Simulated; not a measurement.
The compound is MnBr2 (1T sheet).

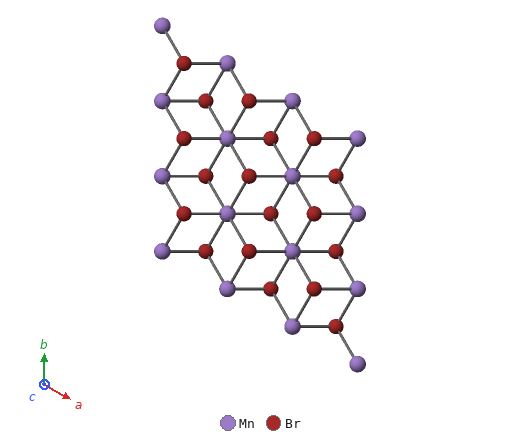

The structure (manganese light purple, bromine red). 3×3×1 cells are drawn. Some periodic images of atoms are drawn too.

The cell holds 3 atoms: 1 Mn and 2 Br. Its edges and angles: a = 3.477 Å, b = 3.477 Å, c = 30.018 Å, α = 90.0°, β = 90.0°, γ = 120.0°. Vacuum lies along c.

```xyz
3
Lattice="0.0000 2.4583 2.4583 2.4583 -2.4583 0.0000 17.3306 17.3306 -17.3306" Properties=species:S:1:pos:R:3
Mn    5.5162    5.5162   -5.5162
Br    7.9228    5.4645   -5.4645
Br    5.5680    5.5680   -3.1097
```

The structure was relaxed with LDA. The structure was generated from a model, not taken from a measurement. The runs that relaxed it are not among those shown. The program's search for lower electronic states was switched off, so nothing shows that the state found is the lowest. PAW set soft_2, made with PBE.

A constrained-RPA run (non-magnetic LDA; Mn d + anion p, bands v9 to c2, 6×6×1 mesh, medium accuracy) builds 11 functions on bands 9.0 eV wide, with 17.0 electrons in the window. The bare on-site interaction is 20.3 eV and the bare J 0.69 eV.

Question: What U and J survive the screening?

On the Mn d shell, U = 7.46 eV (37 % of the bare value), U′ = 6.34 eV, J = 0.56 eV.

The parent state is non-magnetic and the interaction static (zero frequency); U depends on the window and the orbitals, so it belongs to this model alone. A window that holds the anion p bands defines a model with explicit ligands; its U belongs to that model and is not the U of DFT+U.

Run time: 9.1 min on 4 threads of Arm Neoverse V2, shared host (SCF and constrained RPA, LDA, MnBr2, 3 atoms, k-mesh 12×12×1, cutoff 420 eV, screening k-mesh 6×6×1).

[Paths, hosts, dates, memory and timing lines, banners, echoed tables and standing remarks are left out of the program output.]

[Logs are printed without paths, hosts, clocks, repeated set-up lines and the standing remarks that a program may print on its own settings, such as how far it seeks lower states.]

[Runs of the session that timed out or met a known fault of the program may be left out.]

[Hosts, paths, dates, database ids (printed as entryN), source tags and the programs' standing remarks are cut or masked in the printed files.]
